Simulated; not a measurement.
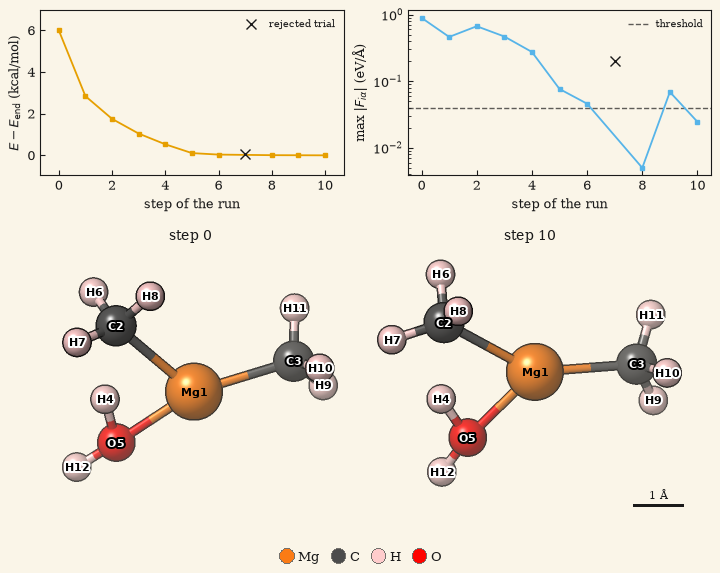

First and last geometry of a constrained relaxation of C2H8MgO, with the history of the run. A ball-and-stick model, seen from a free direction.

The reaction that was planned forms Mg1–O5, C2–H4 and breaks Mg1–C2, H4–O5 (atoms numbered from 1 in input order).

The calculation used RKS PBE0-D4/def2-SVP.

Input file:
```yaml
crystal:
  periodic: [false, false, false]
  atoms:
    - {symbol: Mg, position_ang: [-0.366300, 0.015800, -0.538400]}
    - {symbol: C, position_ang: [0.671900, 0.734100, 1.338500]}
    - {symbol: C, position_ang: [-0.612400, -2.037700, -0.928600]}
    - {symbol: H, position_ang: [0.139100, 1.660300, 0.007700]}
    - {symbol: O, position_ang: [-0.280200, 1.892800, -0.928900]}
    - {symbol: H, position_ang: [1.752300, 0.825100, 1.203300]}
    - {symbol: H, position_ang: [0.344200, 1.567900, 1.962500]}
    - {symbol: H, position_ang: [0.503400, -0.172900, 1.925000]}
    - {symbol: H, position_ang: [-0.762000, -2.305800, -1.974000]}
    - {symbol: H, position_ang: [-1.452200, -2.454200, -0.371200]}
    - {symbol: H, position_ang: [0.282100, -2.561100, -0.588900]}
    - {symbol: H, position_ang: [-0.219900, 2.835800, -1.107000]}
basis:
  gaussian: {orbitals: def2-SVP}
hamiltonian: {xc: pbe0, dispersion: d4}
relax: {f_tol: 0.04, max_steps: 150, escape_saddle: false, constraints: [{distance: [0, 4]}, {distance: [1, 3]}, {distance: [0, 1]}, {distance: [3, 4]}]}
```

Run as
```bash
dft run in.yaml --threads 4 --pin off --events-out ev --progress --plain --max-ram 9574MiB
```

Read the history and describe the run.

Answer. It converged. The largest move after the best rigid fit is that of H8, 0.86 Å. By element the largest moves are H 0.86 Å, Mg 0.42 Å, O 0.35 Å, C 0.24 Å. Some distances before and after: C3–H10 1.091 → 1.105 Å, C2–H6 1.093 → 1.107 Å, Mg1–C3 2.105 → 2.097 Å. Among the angles between lasting bonds that change: C2–Mg1–C3 121.2° → 146.5°, C3–Mg1–O5 157.2° → 135.3°, Mg1–O5–H12 178.5° → 162.2°. Among other motions, torsion angles change about Mg1–C2 by about 40°. After 9 accepted moves (10 points after the start) the energy has fallen by 6.00 kcal/mol. Largest force component left free by the constraints: 0.9 eV/Å at the start, 0.025 eV/Å at the end. The line search rejected the trial step at point 7 of the run, counted from 0. The forces were under the threshold at step 8 (counted from 0), but the run went on from there. Cost: 14 s on 4 threads of Intel Xeon Platinum 8375C @ 2.90GHz, with other jobs on the host.
